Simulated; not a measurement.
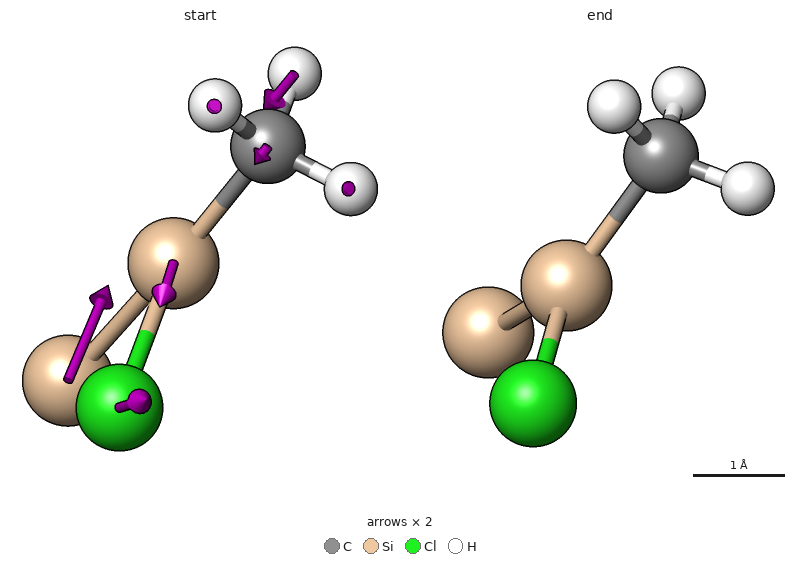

The structure of CH3ClSi2 before (left) and after (right) a relaxation, at one scale. The purple arrows give the displacements, 2 times their true length.

The picture is a ball-and-stick view, seen from a free direction.



These are results of RKS PBE0-D4/def2-TZVP, not measurements. Set-up: force threshold 0.005 eV/Å; at most 200 steps.

> Summarise the run.

The energy falls by 0.113 eV in 11 geometry steps. The largest force component goes from 0.45 to 0.0022 eV/Å. The largest move after the best rigid fit is that of a Si atom, 0.68 Å. Largest moves by element: Si 0.68 Å, Cl 0.47 Å, H 0.32 Å, C 0.14 Å. Among the contacts that change: Cl–Si 2.786 → 3.644 Å, Cl–Si 2.193 → 2.063 Å, Si–Si 2.185 → 2.206 Å, C–Si 1.884 → 1.864 Å. Among the angles between lasting bonds that change: Si–Si–Cl 79.0° → 117.2°, C–Si–Si 170.8° → 132.8°. Cost: 39 s on 2 threads of AMD EPYC 7B13 (shared host).
